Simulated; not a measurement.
**Cu3B4: a trial structure relaxed**

Aim: relax a trial structure of Cu3B4 and see where it ends.

Method: DFT PBE, scalar-relativistic, plane waves, PAW.

## Step 1: The starting structure

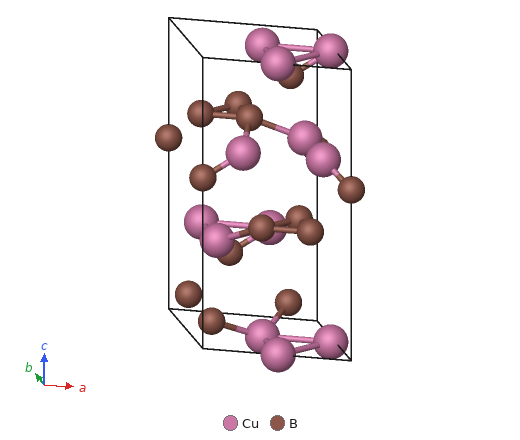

Start, viewed slightly off an axis; copper pink, boron brown. The cell drawn here is the conventional one.

As a file:

```cif
data_structure
_symmetry_space_group_name_H-M 'R3m:H'
_symmetry_Int_Tables_number 160
_cell_length_a 4.9711
_cell_length_b 4.9711
_cell_length_c 9.6499
_cell_angle_alpha 90.000
_cell_angle_beta 90.000
_cell_angle_gamma 120.000
_cell_volume 206.52
loop_
_atom_site_label
_atom_site_type_symbol
_atom_site_symmetry_multiplicity
_atom_site_Wyckoff_symbol
_atom_site_fract_x
_atom_site_fract_y
_atom_site_fract_z
_atom_site_occupancy
Cu1 Cu 9 b 0.17995 0.82005 0.32991 1
B1 B 9 b 0.10897 0.89103 0.06898 1
B2 B 3 a 0.33333 0.66667 0.25377 1
```

The cell is invented: random cell by space group and Wyckoff sites (R3m, No. 160). Its size is a rough estimate.

## Step 2: A first look at the guess

The input, input.yaml:

```yaml
crystal:
  lattice:
    - [2.48555764, 1.43503737, 3.21662542]
    - [-2.48555764, 1.43503737, 3.21662542]
    - [0.0, -2.87007475, 3.21662542]
  atoms:
    - { symbol: Cu, position: [0.50986032, 0.96999678, 0.50986032] }
    - { symbol: Cu, position: [0.50986032, 0.50986032, 0.96999678] }
    - { symbol: Cu, position: [0.96999678, 0.50986032, 0.50986032] }
    - { symbol: B, position: [0.17795791, 0.85103366, 0.17795791] }
    - { symbol: B, position: [0.17795791, 0.17795791, 0.85103366] }
    - { symbol: B, position: [0.85103366, 0.17795791, 0.17795791] }
    - { symbol: B, position: [0.58710328, 0.58710328, 0.58710328] }
basis:
  ecutwfc: 420
kpoints:
  mp_grid: { grid: [6, 6, 6] }
hamiltonian:
  xc: pbe
scf:
  occupations: { method: gaussian, width: 0.1 }
  lower_state_search: "off"
output:
  forces: true
  stress: true
  eigenvalues: true
```

Started as:

```sh
dft run input.yaml --threads 1 --pin off --max-ram 2560MiB --backend cpu --events-out ev --progress --plain --runs-dir out
```

Standard output, shortened:

```text
[...]
SCF converged after 7 iterations
Free energy (F): -20485.450984 eV
[...]
E sigma→0 (E₀):  -20485.444729 eV
Entropy (-TS):   -0.012509 eV (-1.787 meV/atom)
Fermi energy:    12.755643 eV
[...]
--- Forces (eV/Å), atoms counted from 1 ---
  atom   1  Cu    -9.55141940     5.51451456     4.28623203
  atom   2  Cu     0.00000000   -11.02902913     4.28623202
  atom   3  Cu     9.55141940     5.51451456     4.28623203
  atom   4  B     -0.74356230     0.42929589     1.86292657
  atom   5  B      0.00000000    -0.85859179     1.86292657
  atom   6  B      0.74356230     0.42929589     1.86292657
  atom   7  B      0.00000000     0.00000001   -18.44798233
[...]
--- Stress (GPa, compression-positive) ---
       82.459980      -0.000000       0.000000
        0.000000      82.459980       0.000000
       -0.000000       0.000000      34.708454
  P = ⅓ Tr σ = 66.5428 GPa (665.428 kbar)
--- Band table (eV; the first three rows and the last of 32) ---
[...]
```

It took 13 s on 1 thread of Intel Xeon at 2.50GHz (Skylake/Cascade Lake), shared host; peak memory 0.36 GiB.

From the probe: pressure 66.5 GPa, largest force 18.45 eV/Å, gap on this mesh none (metal). A cheap, loose relaxation comes first.

(Continued in part 2 of 3.)
